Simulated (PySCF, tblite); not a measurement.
**C₈H₁₁N: geometry, infrared bands and NMR shifts**

What infrared bands and NMR shifts should C₈H₁₁N (`N#C[C@@H]1C[C@H]2CCC[C@H]21`) show?

Computed with tblite 0.8.0 and PySCF 2.14.0, with density-fitted response routines of our own, on a single molecule in the gas phase. Atoms are numbered from 0 throughout.

**1. The molecule as given**

20 atoms, charge 0, multiplicity 1; geometry from: force field or distance geometry start.

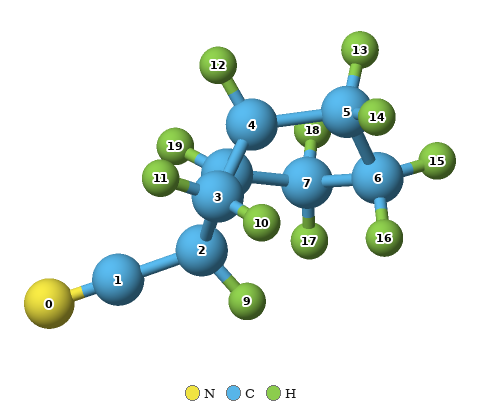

As it starts; nitrogen yellow, carbon blue, hydrogen green, atoms numbered.

**2. Optimising the geometry with GFN2-xTB**

The job: settings as JSON, then the geometry in Å.

```
{"job": {"kind": "relax", "xc": "GFN2-xTB", "basis": "xTB"}, "charge": 0, "multiplicity": 1}
N      3.761800    -0.812000     1.054100
C      2.749500    -0.444000     0.577800
C      1.517400    -0.002600     0.005400
C      0.882400     1.258500     0.646700
C     -0.427700     0.476700     0.916100
C     -1.626800     0.717700    -0.015100
C     -1.326300    -0.096700    -1.265200
C     -0.627900    -1.336400    -0.710500
C      0.256600    -0.819600     0.415000
H      1.597700     0.117700    -1.081200
H      0.789000     2.113800    -0.012300
H      1.366700     1.582000     1.580800
H     -0.719500     0.470800     1.976500
H     -2.531400     0.342400     0.461000
H     -1.773400     1.787400    -0.235000
H     -2.234300    -0.339200    -1.814900
H     -0.650600     0.457300    -1.920500
H     -0.061900    -1.872600    -1.483800
H     -1.380400    -2.033000    -0.305100
H      0.433900    -1.557600     1.207100
```

Launch:

```console
$ OMP_NUM_THREADS=1 python probes_run.py task.json out
```

The driver reads the jobs from task.json and runs them one after another.

What it wrote:

```text
step      E/eV     max force
  0    -697.34458    3.845
  1    -696.97070   13.723
  2    -697.42791    1.106
  3    -697.43718    0.445
  4    -697.44663    0.617
  5    -697.45105    0.550
  6    -697.45550    0.183
  7    -697.45762    0.158
  8    -697.45987    0.284
  9    -697.46132    0.226
 10    -697.46237    0.082
 11    -697.46323    0.118
 12    -697.46421    0.210
 13    -697.46519    0.195
 14    -697.46588    0.084
 15    -697.46631    0.052
 16    -697.46667    0.093
 17    -697.46705    0.102
 18    -697.46741    0.067
 19    -697.46770    0.043
 20    -697.46793    0.061
 21    -697.46811    0.056
 22    -697.46823    0.031
 23    -697.46833    0.021
 24    -697.46842    0.048
 25    -697.46854    0.062
 26    -697.46873    0.053
 27    -697.46896    0.040
 28    -697.46918    0.034
 29    -697.46939    0.044
 30    -697.46963    0.045
 31    -697.46994    0.045
 32    -697.47029    0.048
 33    -697.47062    0.043
 34    -697.47089    0.045
 35    -697.47115    0.042
 36    -697.47145    0.039
 37    -697.47176    0.043
 38    -697.47205    0.052
 39    -697.47231    0.039
 40    -697.47257    0.035
 41    -697.47285    0.041
 42    -697.47313    0.042
 43    -697.47341    0.043
 44    -697.47366    0.031
 45    -697.47388    0.032
 46    -697.47405    0.028
 47    -697.47418    0.026
 48    -697.47429    0.027
 49    -697.47438    0.025
 50    -697.47447    0.020
 51    -697.47455    0.020
 52    -697.47463    0.017
 53    -697.47468    0.015
 54    -697.47472    0.013
 55    -697.47475    0.012
 56    -697.47477    0.011
 57    -697.47480    0.013
 58    -697.47482    0.011
 59    -697.47484    0.012
 60    -697.47487    0.014
 61    -697.47490    0.011
 62    -697.47492    0.012
 63    -697.47495    0.012
 64    -697.47497    0.012
 65    -697.47499    0.009
```

Along the way: (not every step is listed) (the energy doesn't fall at every step)

```tsv
step	energy from step 0 (eV)	largest force (eV/Å)
0	0.0000	3.8452
1	0.3739	13.7230
2	-0.0833	1.1061
3	-0.0926	0.4451
4	-0.1021	0.6175
5	-0.1065	0.5498
6	-0.1109	0.1829
7	-0.1130	0.1580
8	-0.1153	0.2837
13	-0.1206	0.1954
18	-0.1228	0.0668
23	-0.1238	0.0214
28	-0.1246	0.0342
33	-0.1260	0.0433
38	-0.1275	0.0515
43	-0.1288	0.0431
48	-0.1297	0.0269
53	-0.1301	0.0149
58	-0.1302	0.0111
60	-0.1303	0.0140
61	-0.1303	0.0106
62	-0.1303	0.0117
63	-0.1304	0.0119
64	-0.1304	0.0124
65	-0.1304	0.0095
```

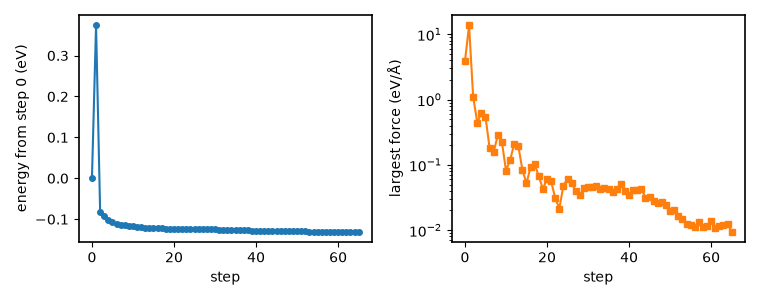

Energy and force, step by step.

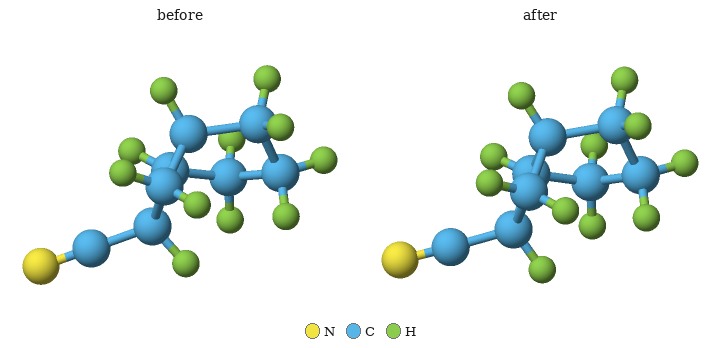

The geometry before (left) and after (right).

Close pairs (by a distance rule), those that changed most:

```tsv
bond	before (Å)	after (Å)	change (Å)
N0–C1	1.178	1.144	-0.033
C5–H14	1.102	1.089	-0.012
C3–H11	1.101	1.088	-0.012
C7–H18	1.103	1.091	-0.011
C3–C4	1.549	1.538	-0.011
C4–H12	1.100	1.089	-0.011
C4–C5	1.537	1.526	-0.011
C5–C6	1.522	1.530	+0.008
```

The next job starts from the end point, and lists it.

**3. Infrared spectrum with GFN2-xTB**

The job: settings as JSON, then the geometry in Å.

```
{"job": {"kind": "ir", "xc": "GFN2-xTB", "basis": "xTB"}, "charge": 0, "multiplicity": 1}
N      3.646910    -0.756713     1.238025
C      2.704002    -0.438051     0.673040
C      1.504797    -0.039277    -0.001862
C      0.858244     1.249528     0.554420
C     -0.403252     0.458538     0.939488
C     -1.623914     0.712675     0.059057
C     -1.327935    -0.051100    -1.233410
C     -0.617316    -1.317450    -0.751311
C      0.244218    -0.841651     0.412394
H      1.690034    -0.030099    -1.078552
H      0.700889     2.028155    -0.189192
H      1.395793     1.672430     1.401159
H     -0.641767     0.487401     2.001485
H     -2.513352     0.299515     0.537324
H     -1.791351     1.775272    -0.113264
H     -2.230227    -0.273291    -1.800795
H     -0.663182     0.533557    -1.870838
H     -0.030682    -1.795721    -1.535766
H     -1.351282    -2.038273    -0.387272
H      0.444227    -1.624767     1.142834
```

What it wrote:

```text
mode    cm-1     km/mol
  1      66.3      3.08
  2     132.5      6.46
  3     194.8      2.38
  4     215.0      0.74
  5     343.3      1.28
  6     365.3      0.56
  7     469.1      4.39
  8     534.8      2.81
  9     581.0      3.63
 10     619.6      1.97
 11     756.8      1.11
 12     828.7      2.88
 13     849.2      3.09
 14     871.9      0.69
 15     922.2      0.47
 16     950.6      0.61
 17     970.4      1.26
 18     993.9      1.29
 19    1001.0      0.56
 20    1019.8      1.98
 21    1066.0      2.53
 22    1083.1      2.91
 23    1098.4      0.58
 24    1114.8      0.83
 25    1129.5      3.86
 26    1143.6      0.63
 27    1159.4      0.31
 28    1181.3      0.56
 29    1191.4      1.58
 30    1225.6      0.55
 31    1238.6      0.23
 32    1243.1      0.89
 33    1256.6      1.11
 34    1293.3      2.57
 35    1301.3      8.09
 36    1313.3      2.42
 37    1321.1      4.17
 38    1323.3      0.71
 39    1468.7      1.13
 40    1484.1      1.51
 41    1485.6      0.10
 42    1503.1      0.84
 43    2400.7    247.51
 44    2951.0     12.27
 45    2976.9      1.56
 46    2980.7      6.26
 47    2988.6      5.26
 48    2991.1     24.66
 49    2998.5    101.36
 50    3000.8     31.82
 51    3006.5     49.48
 52    3011.7     83.70
 53    3016.9     44.48
 54    3018.4     55.72
```

Which atoms move in the most intense modes:

```tsv
cm⁻¹	km/mol	atoms
2401	247.5	C1 60 %, N0 39 %
2991	24.7	H16 29 %, H12 29 %, H19 12 %, H18 12 %
2998	101.4	H17 19 %, H16 15 %, H12 15 %, H19 11 %
3001	31.8	H17 53 %, H18 20 %, H19 10 %
3006	49.5	H14 71 %
3012	83.7	H10 62 %, H11 12 %
3017	44.5	H15 72 %
3018	55.7	H11 67 %, H10 17 %
```

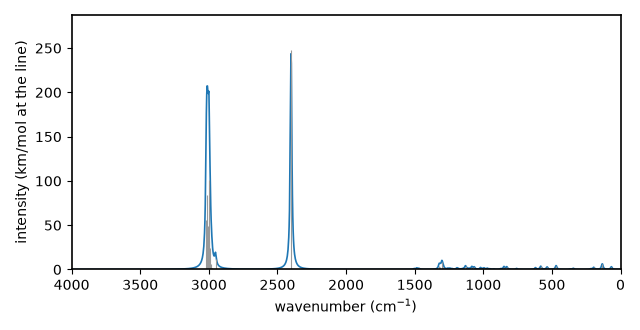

The infrared spectrum from these modes, unscaled. Lines are broadened to a width of 14 cm⁻¹ (Lorentzian).

**4. NMR shieldings: PBE0/pcSseg-1**

Same as in step 3 but for these lines:

```diff
@@ -1,2 +1,2 @@
-{"job": {"kind": "ir", "xc": "GFN2-xTB", "basis": "xTB"}, "charge": 0, "multiplicity": 1}
+{"job": {"kind": "nmr", "xc": "PBE0", "basis": "pcSseg-1"}, "charge": 0, "multiplicity": 1}
 N      3.646910    -0.756713     1.238025
```

Method: GIAO PBE0/pcSseg-1 NMR shielding, non-relativistic, gas phase.

What it wrote:

```text
coarse grid: 16576 points
cycle   1  E = -365.5850138247  dE =  1.367e+00  |g| = 5.033e-01  |ddm| = 4.109e+00
cycle   2  E = -365.4639824142  dE =  1.210e-01  |g| = 9.144e-01  |ddm| = 1.257e+00
cycle   3  E = -365.6452207627  dE = -1.812e-01  |g| = 1.634e-01  |ddm| = 8.154e-01
cycle   4  E = -365.6508717174  dE = -5.651e-03  |g| = 5.458e-02  |ddm| = 1.599e-01
cycle   5  E = -365.6515214646  dE = -6.497e-04  |g| = 1.209e-02  |ddm| = 6.249e-02
cycle   6  E = -365.6515545122  dE = -3.305e-05  |g| = 2.634e-03  |ddm| = 1.542e-02
cycle   7  E = -365.6515560403  dE = -1.528e-06  |g| = 7.023e-04  |ddm| = 2.743e-03
final grid: 159752 points
cycle   8  E = -365.7082845882  dE = -6.634e-05  |g| = 9.203e-03  |ddm| = 4.824e-02
cycle   9  E = -365.7082725409  dE =  1.205e-05  |g| = 1.170e-02  |ddm| = 1.909e-02
cycle  10  E = -365.7083064349  dE = -3.389e-05  |g| = 1.210e-03  |ddm| = 1.126e-02
cycle  11  E = -365.7083066799  dE = -2.449e-07  |g| = 6.397e-04  |ddm| = 1.653e-03
cycle  12  E = -365.7083067591  dE = -7.927e-08  |g| = 1.940e-04  |ddm| = 5.444e-04
cycle  13  E = -365.7083067671  dE = -8.001e-09  |g| = 3.957e-05  |ddm| = 1.696e-04
cycle  14  E = -365.7083067675  dE = -3.351e-10  |g| = 1.021e-05  |ddm| = 4.077e-05
converged SCF energy = -365.7083067675

GIAO shielding tensors (ppm)
atom      isotropic    diamagn.    paramagn.     s11        s22        s33       span
  0 N      -32.409     340.413    -372.822   -188.202   -182.197    273.172    461.375
  1 C       58.854     258.281    -199.427    -62.830    -57.615    297.005    359.835
  2 C      163.792     250.178     -86.386    154.363    160.247    176.766     22.403
  3 C      156.282     247.620     -91.338    142.706    149.276    176.864     34.158
  4 C      150.400     248.758     -98.358    126.489    158.950    165.759     39.270
  5 C      150.266     246.411     -96.145    128.594    156.140    166.065     37.472
  6 C      160.146     248.090     -87.944    133.241    169.498    177.699     44.458
  7 C      150.448     245.607     -95.159    128.929    156.675    165.741     36.813
  8 C      141.752     247.613    -105.861    121.218    144.282    159.758     38.540
  9 H       29.660      29.256       0.404     24.817     30.300     33.862      9.045
 10 H       30.061      29.972       0.089     26.618     28.290     35.275      8.657
 11 H       29.241      30.217      -0.976     25.532     27.426     34.765      9.234
 12 H       28.933      31.946      -3.012     24.004     28.179     34.617     10.612
 13 H       30.104      30.145      -0.041     24.749     27.574     37.990     13.241
 14 H       30.204      29.597       0.607     26.005     27.387     37.219     11.214
 15 H       29.822      29.076       0.745     24.941     26.810     37.714     12.773
 16 H       29.994      30.454      -0.461     26.916     27.240     35.825      8.909
 17 H       30.105      29.659       0.445     25.801     27.761     36.752     10.951
 18 H       30.073      30.209      -0.137     24.608     27.685     37.925     13.316
 19 H       28.871      32.405      -3.535     24.655     28.421     33.536      8.882
```

Wall time 79 s (1 thread of Arm Neoverse N1, shared host); peak memory 1 GiB.

The references, computed at this level on geometries of the same kind, shield at (ppm): 1H TMS 31.72, 13C TMS 186.9, 15N NH3 267.7. Their shielding less the atom's gives the shift. The references are single molecules in the gas phase, so shifts against H2O, NH3, PH3, H3PO4 or CFCl3 are not on the usual liquid scales and can be off by tens of ppm.

```tsv
atoms	environment	σ (ppm)	δ (ppm)	δ scaled to CDCl3
C1	nitrile carbon	58.9	128.1	123.1
C8	sp3 CH in a ring	141.8	45.2	42.2
C5	sp3 CH2 in a ring	150.3	36.7	33.9
C4	sp3 CH in a ring	150.4	36.5	33.7
C7	sp3 CH2 in a ring	150.4	36.5	33.7
C3	sp3 CH2 in a ring	156.3	30.6	28.0
C6	sp3 CH2 in a ring	160.1	26.8	24.2
C2	sp3 CH α to a nitrile	163.8	23.1	20.7
H19	hydrogen on an sp3 CH in a ring	28.87	2.85	2.79
H12	hydrogen on an sp3 CH in a ring	28.93	2.78	2.73
H11	hydrogen on an sp3 CH2 in a ring	29.24	2.48	2.44
H9	hydrogen on an sp3 CH α to a nitrile	29.66	2.06	2.04
H15	hydrogen on an sp3 CH2 in a ring	29.82	1.90	1.89
H16	hydrogen on an sp3 CH2 in a ring	29.99	1.72	1.73
H10	hydrogen on an sp3 CH2 in a ring	30.06	1.66	1.67
H18	hydrogen on an sp3 CH2 in a ring	30.07	1.64	1.66
H13	hydrogen on an sp3 CH2 in a ring	30.10	1.61	1.63
H17	hydrogen on an sp3 CH2 in a ring	30.10	1.61	1.63
H14	hydrogen on an sp3 CH2 in a ring	30.20	1.51	1.53
N0	nitrile nitrogen	-32.4	300.1	–
```

The scaled column applies a straight-line fit of computed shieldings to shifts measured in CDCl3 (root-mean-square error 0.16 ppm for H, 1.9 ppm for C).

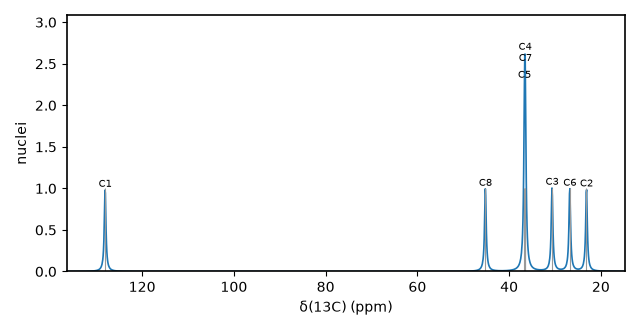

13C lines at the computed shifts, without couplings. Lines are broadened to a width of 0.42 ppm (Lorentzian).

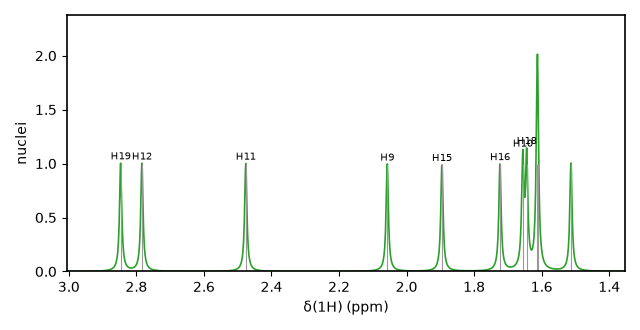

1H lines at the computed shifts, without couplings. Lines are broadened to a width of 0.01 ppm (Lorentzian).

The run also stored atomic charges by several schemes (e):

```tsv
atoms	Mulliken	IAO	Hirshfeld	ESP fit
N0	-0.25	-0.26	-0.24	-0.45
C1	0.16	0.14	0.08	0.26
C2	-0.30	-0.16	-0.01	0.06
C3	-0.02	-0.26	-0.06	-0.40
C4	-0.29	-0.12	-0.02	0.25
C5	-0.13	-0.26	-0.07	-0.36
C6	-0.25	-0.26	-0.07	0.09
C7	-0.11	-0.26	-0.07	-0.32
C8	-0.20	-0.11	-0.02	0.01
```

ESP fit charges:

N0 -0.45; C1 0.26; C2 0.06; C3 -0.40; C4 0.25; C5 -0.36; C6 0.09; C7 -0.32; C8 0.01; H9 0.10; H10 0.13; H11 0.14; H12 -0.01; H13 0.11; H14 0.09; H15 0.03; H16 0.02; H17 0.08; H18 0.12; H19 0.05

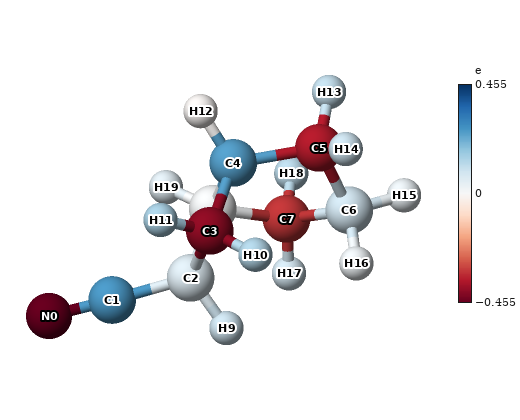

ESP fit charges, as colours on the atoms.

Mayer bond orders: N0–C1 3.07, C1–C2 1.00, C2–C3 1.00, C3–C4 1.02, C4–C5 1.02, C5–C6 1.02, C6–C7 1.02, C7–C8 1.03, C8–C2 0.92, C8–C4 0.97.

Ring of atoms C2, C3, C4, C8: NICS(0) -1.6, NICS(1) -1.2, NICS(1)zz 2.8 ppm (means of both faces; NICS(1) differs between them: -2.3 and -0.1).

Ring of atoms C4, C5, C6, C7, C8: NICS(0) -5.6, NICS(1) -3.7, NICS(1)zz -4.7 ppm (means of both faces).

The fields below are evaluated on a grid from the run's orbitals.

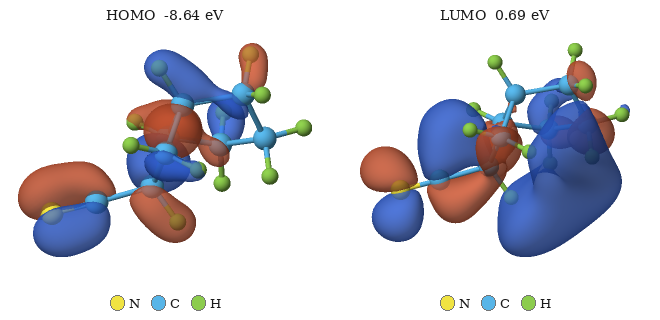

Frontier orbitals at PBE0/pcSseg-1; each surface holds 70 % of the orbital's density, blue and red mark the sign.

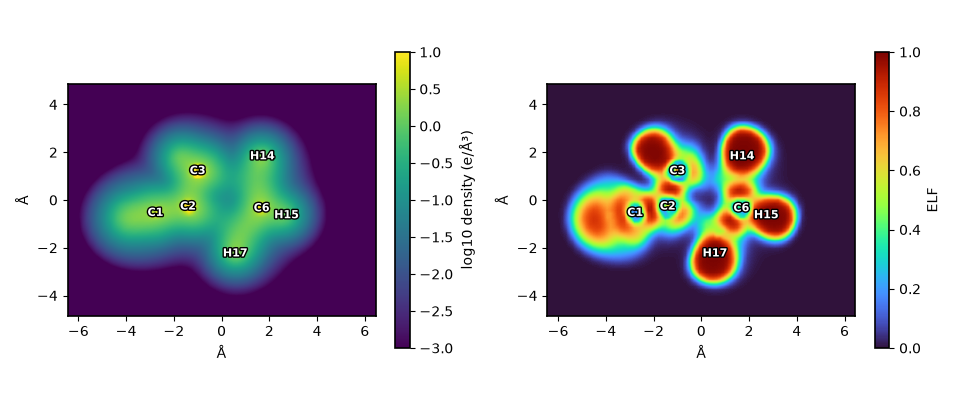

Density (left) and ELF (right) in a plane through or near 7 of the atoms.

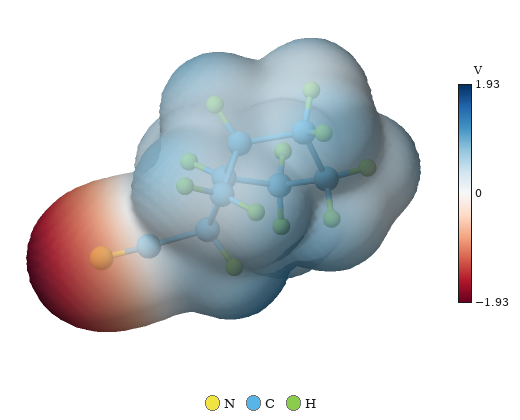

Electrostatic potential on the surface of density 0.002 e/bohr³; red is low, blue high. It runs from -1.93 V near N0 to 1.10 V near H9.

**5. Outcome**

| quantity | value |
| --- | --- |
| strongest single infrared mode (GFN2-xTB) | 2401 cm⁻¹, 248 km/mol |
| zero-point energy (GFN2-xTB) | 108.2 kcal/mol |
| 13C shifts against TMS (PBE0/pcSseg-1) | 128.1, 45.2, 36.7, 36.5, 36.5, 30.6, 26.8, 23.1 ppm |
| 1H shifts against TMS (PBE0/pcSseg-1) | 2.85, 2.78, 2.48, 2.06, 1.90, 1.72, 1.66, 1.64, 1.61, 1.61, 1.51 ppm |
| 15N shifts against NH3 (PBE0/pcSseg-1) | 300.1 ppm |
| surface potential, least and greatest | -1.93 V and 1.10 V |

**Reading.** Relaxing lowered the energy by 0.130 eV in 65 steps; the close pair that moved most is N0–C1, from 1.178 to 1.144 Å. All 54 modes are real, so the xTB geometry is a minimum. The strongest single mode, at 2401 cm⁻¹, moves mainly C1 and N0. Unscaled tight-binding wavenumbers are off by several per cent, some by more. Its intensities can rank the bands wrongly. At PBE0/pcSseg-1: The widest tensor belongs to N0: span 461 ppm, with a paramagnetic part of -373 ppm.
